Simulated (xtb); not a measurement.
# NiP2H8 (trans-NiH2(PH3)2): GFN1-xTB

Aim: the vertical singlet–triplet gap of NiP2H8 (trans-NiH2(PH3)2) at GFN1-xTB, from 2 runs. 

The calculation is run with xtb 6.7.1.

4 further runs of the same task are left out: 4 set aside as unsound or not needed.

## (1) The system as given

NiP2H8 has 11 atoms, charge 0, and is taken as a singlet. As SMILES, `[H][Ni]([H])(<-[PH3])<-[PH3]`. Geometry: a GFN2-xTB relaxation, a rough one for these elements and not checked as a minimum.

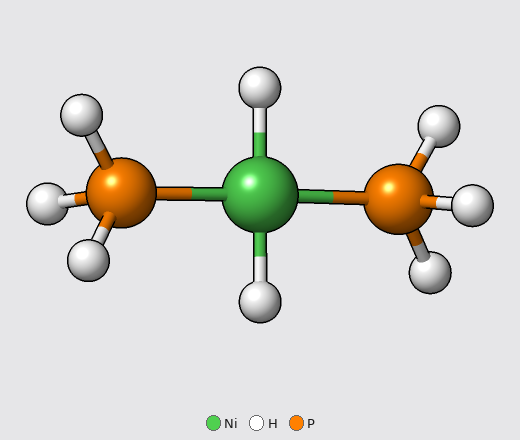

Viewed from a chosen angle; nickel green, hydrogen white, phosphorus orange.

## (2) Energy and forces at GFN1-xTB

input.inp

```
$chrg 0
$spin 0
$end
```

coord

```
$coord angs
     0.0242700    -0.0001800    -0.0021500  Ni
     1.5142700     0.0014000     0.0210900  H
     0.0002400     2.1033700     0.0582600  P
    -0.9879700     2.8351100     0.6932400  H
    -0.1211200     2.7227200    -1.1723100  H
     1.0472000     2.8870000     0.5138000  H
    -1.4712700    -0.0006300    -0.0251200  H
     0.0102500    -2.1031200    -0.0588600  P
    -0.9699900    -2.8460300    -0.6937400  H
    -0.1102900    -2.7185700     1.1737500  H
     1.0643900    -2.8810600    -0.5079600  H
$end
```

Started as:

```sh
xtb coord --input input.inp --grad --gfn 1 --json --parallel 1 > out.txt
```

What it wrote, shortened:

```text
* xtb version 6.7.1
[...]
          :  # basis functions                  46          :
[...]
          :  # electrons                        28          :
[...]
          :  Hamiltonian                  GFN1-xTB          :
[...]
          :  net charge                          0          :
          :  unpaired electrons                  0          :
[...]
   *** convergence criteria satisfied after 11 iterations ***
[...]
         ::                     SUMMARY                     ::
         :::::::::::::::::::::::::::::::::::::::::::::::::::::
         :: total energy             -13.660319916830 Eh    ::
         :: gradient norm              0.014063202045 Eh/a0 ::
         :: HOMO-LUMO gap              2.760426248113 eV    ::
         ::.................................................::
         :: SCC energy               -13.730809809502 Eh    ::
         :: -> electrostatic           0.016082578777 Eh    ::
         :: repulsion energy           0.074589271162 Eh    ::
         :: dispersion energy         -0.004099378489 Eh    ::
         :: halogen bond corr.         0.000000000000 Eh    ::
         :: add. restraining           0.000000000000 Eh    ::
         :: total charge              -0.000000000000 e     ::
         :::::::::::::::::::::::::::::::::::::::::::::::::::::
[...]
        14        2.0000           -0.3509256              -9.5492 (HOMO)
        15                         -0.2494818              -6.7887 (LUMO)
[...]
     #   Z sym  total        # sym  WBO       # sym  WBO       # sym  WBO
 ---------------------------------------------------------------------------
     1  28 Ni   3.361 --     8 P    0.861     3 P    0.860     2 H    0.720
                             7 H    0.702
     2   1 H    0.982 --     1 Ni   0.720
     3  15 P    3.838 --     5 H    0.931     4 H    0.924     6 H    0.922
                             1 Ni   0.860
     4   1 H    0.994 --     3 P    0.924
     5   1 H    0.992 --     3 P    0.931
     6   1 H    0.994 --     3 P    0.922
     7   1 H    0.981 --     1 Ni   0.702
     8  15 P    3.838 --    10 H    0.931     9 H    0.924    11 H    0.922
                             1 Ni   0.861
     9   1 H    0.994 --     8 P    0.924
    10   1 H    0.992 --     8 P    0.931
[...]
          | TOTAL ENERGY              -13.660319916830 Eh   |
          | GRADIENT NORM               0.014063202045 Eh/α |
          | HOMO-LUMO GAP               2.760426248113 eV   |
           -------------------------------------------------
[...]
```

Standard error:

```text
normal termination of xtb
```

Wall time 0.034 s (1 thread of Intel Xeon 6975P-C (Granite Rapids), shared host).

## (3) The triplet at the same level

input.inp

```
$chrg 0
$spin 2
$end
```

struc.tmol

```
$coord
      0.045863653045     -0.000340150702     -0.004062911168  ni
      2.861555578737      0.002645616574      0.039854323968  h
      0.000453534270      3.974793238754      0.110095444021  p
     -1.866992719347      5.357581433188      1.310033738636  h
     -0.228883628215      5.145195114041     -2.215344833160  h
      1.978921197708      5.455639321795      0.970941282833  h
     -2.780297355378     -0.001190527459     -0.047469920251  h
      0.019369692777     -3.974320807223     -0.111229279695  p
     -1.833015443626     -5.378217242469     -1.310978601698  h
     -0.208417894285     -5.137352750624      2.218066038779  h
      2.011405589790     -5.444414348614     -0.959905282265  h
$end
```

Started as:

```sh
xtb struc.tmol --json -I input.inp --grad --gfn 1 | tee struc.out
```

What it wrote, shortened:

```text
* xtb version 6.7.1
[...]
          :  # basis functions                  46          :
[...]
          :  # electrons                        28          :
[...]
          :  Hamiltonian                  GFN1-xTB          :
[...]
          :  net charge                          0          :
          :  unpaired electrons                  2          :
[...]
   *** convergence criteria satisfied after 15 iterations ***
[...]
         ::                     SUMMARY                     ::
         :::::::::::::::::::::::::::::::::::::::::::::::::::::
         :: total energy             -13.548248300278 Eh    ::
         :: gradient norm              0.063890823454 Eh/a0 ::
         :: HOMO-LUMO gap              0.996678649729 eV    ::
         ::.................................................::
         :: SCC energy               -13.618738192948 Eh    ::
         :: -> electrostatic           0.014956898532 Eh    ::
         :: repulsion energy           0.074589271159 Eh    ::
         :: dispersion energy         -0.004099378489 Eh    ::
         :: halogen bond corr.         0.000000000000 Eh    ::
         :: add. restraining           0.000000000000 Eh    ::
         :: total charge               0.000000000000 e     ::
         :::::::::::::::::::::::::::::::::::::::::::::::::::::
[...]
        15        1.0000           -0.2620812              -7.1316 (HOMO)
        16                         -0.2254539              -6.1349 (LUMO)
[...]
          | TOTAL ENERGY              -13.548248300278 Eh   |
          | GRADIENT NORM               0.063890823454 Eh/α |
          | HOMO-LUMO GAP               0.996678649729 eV   |
           -------------------------------------------------
[...]
```

Standard error:

```text
normal termination of xtb
```

Run time: 0.042 s. Hardware: 1 thread of Intel Xeon 6975P-C (Granite Rapids), shared host.

## (4) Results

At GFN1-xTB:

| quantity | value |
| --- | --- |
| singlet: total energy | -13.66032 Eh |
| singlet: dipole moment | 0.14 D |
| singlet: HOMO energy | -9.55 eV |
| singlet: LUMO energy | -6.79 eV |
| singlet: HOMO–LUMO gap | 2.76 eV |
| singlet: dispersion energy | -10.76 kJ/mol |
| singlet: largest force on an atom | 0.404 eV/Å |
| triplet: total energy | -13.54825 Eh |
| triplet: dipole moment | 0.21 D |
| triplet: HOMO energy (partly filled) | -7.13 eV |
| triplet: LUMO energy | -6.13 eV |
| triplet: dispersion energy | -10.76 kJ/mol |
| triplet: largest force on an atom | 1.706 eV/Å |
| vertical energy of the triplet above the singlet | 3.050 eV |

In words: The method runs without spin polarisation, so open shells lack the exchange term that lowers high spin: such gaps come out too high and can have the wrong sign. The largest force (singlet) is 0.40 eV/Å: the shape isn't a stationary point for this species at this level. At this shape the triplet lies 3.05 eV (70 kcal/mol) above the singlet. Mulliken charges (singlet) run from -0.17 on Ni1 to +0.07 on P8.
